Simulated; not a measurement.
# AlClH4OSi: the cost of one run

Method: PBE0-D4, def2-SVP first, then def2-TZVP; program: unnamed code, Gaussian basis.

114 further runs of the same task are left out: 114 set aside as unsound or not needed.

## 1. Where the work starts

The guess: 8 atoms, charge 0, spin multiplicity 1.

Atoms are counted from 1 here; the program's logs count them from 0.

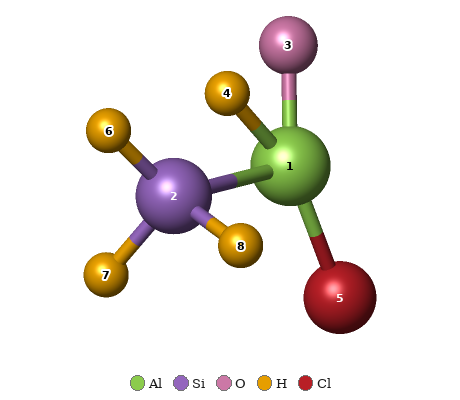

As it starts; aluminium green, silicon purple, oxygen pink, hydrogen amber, chlorine red; atoms are numbered from 1 in the order of the file.

As a file:

```
Al   -1.45670   -0.11940   -0.52880
Si    1.02800    0.13890    0.36270
O    -1.63540   -1.70870   -0.37220
H    -0.28010   -1.14840    0.05000
Cl   -2.24540    1.66870   -1.07500
H     2.09340   -0.81540    0.69200
H     1.61030    0.99580   -0.68680
H     0.88590    0.98860    1.55810
```

Distances that are to change: Si2–H4 1.86 Å, Al1–Si2 2.65 Å, O3–H4 1.53 Å.

## 2. Constrained relaxation of the guess

Contents of hold/in.yaml:

```yaml
crystal:
  periodic: [false, false, false]
  atoms:
    - {symbol: Al, position_ang: [-1.456700, -0.119400, -0.528800]}
    - {symbol: Si, position_ang: [1.028000, 0.138900, 0.362700]}
    - {symbol: O, position_ang: [-1.635400, -1.708700, -0.372200]}
    - {symbol: H, position_ang: [-0.280100, -1.148400, 0.050000]}
    - {symbol: Cl, position_ang: [-2.245400, 1.668700, -1.075000]}
    - {symbol: H, position_ang: [2.093400, -0.815400, 0.692000]}
    - {symbol: H, position_ang: [1.610300, 0.995800, -0.686800]}
    - {symbol: H, position_ang: [0.885900, 0.988600, 1.558100]}
basis:
  gaussian: {orbitals: def2-SVP}
hamiltonian: {xc: pbe0, dispersion: d4}
relax: {f_tol: 0.04, max_steps: 150, escape_saddle: false, constraints: [{distance: [1, 3]}, {distance: [0, 1]}, {distance: [2, 3]}]}
```

The run is started by

```sh
dft run in.yaml --threads 4 --pin off --events-out ev --progress --plain --max-ram 9574MiB
```

**Question.** How long does this run take on 4 threads of Arm Neoverse V2, shared host?

About 6 s.
